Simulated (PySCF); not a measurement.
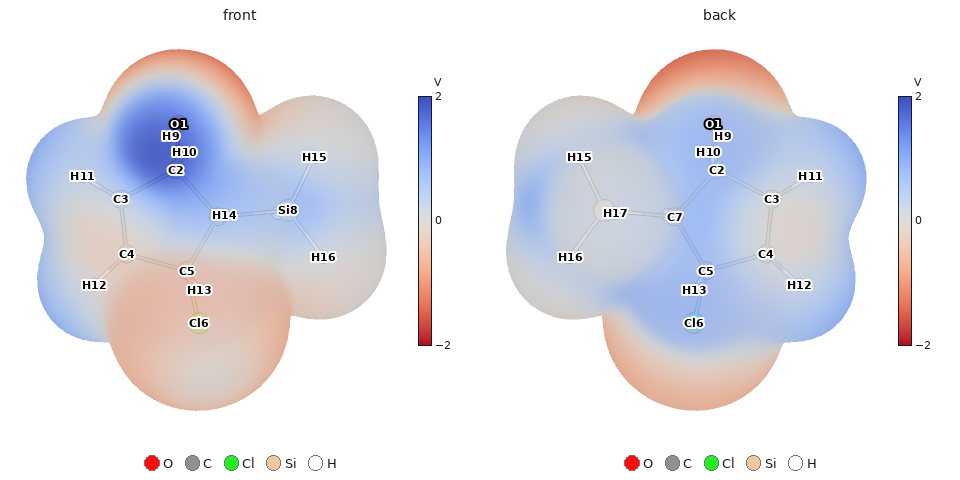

Figure 1: C5H9ClOSi. The molecular electrostatic potential painted on the density surface at 0.001 e/bohr³, seen from the front and from behind; red is negative and blue positive.

Geometry: GFN2-xTB.

Computed with PBE0/pcSseg-1, SCF density, gas phase, non-relativistic (PySCF 2.14.0).

```xyz
17

O     0.1783    2.2156   -0.8222
C    -0.1617    0.8549   -0.8263
C    -1.6414    0.5738   -0.7415
C    -1.9108   -0.4135    0.0956
C    -0.6677   -0.9578    0.7217
Cl   -0.8573   -1.1417    2.4973
C     0.4227    0.0583    0.3664
Si    2.1383   -0.7048    0.0478
H    -0.1795    2.6234   -0.0243
H     0.2266    0.4829   -1.7832
H    -2.3478    1.1337   -1.3286
H    -2.8787   -0.8207    0.3287
H    -0.4468   -1.9647    0.3562
H     0.4946    0.7656    1.1999
H     3.0753    0.3647   -0.2811
H     2.5563   -1.4169    1.2543
H     1.9927   -1.6408   -1.0706
```

Question: Which sites attract a positive test charge, and which a negative one?

Answer: A positive charge is drawn to the negative regions and a negative charge to the positive ones. The most negative region (about −1.3 V) lies over O1, the most positive (about +1.8 V) over H9. O1 is a likely acceptor of a hydrogen bond.

Cost: the PBE0/pcSseg-1 NMR shielding run behind this (17 atoms in its input) took 73 s on one thread of Arm Neoverse N1, with a peak memory of 0.87 GiB. The host was shared with other jobs.
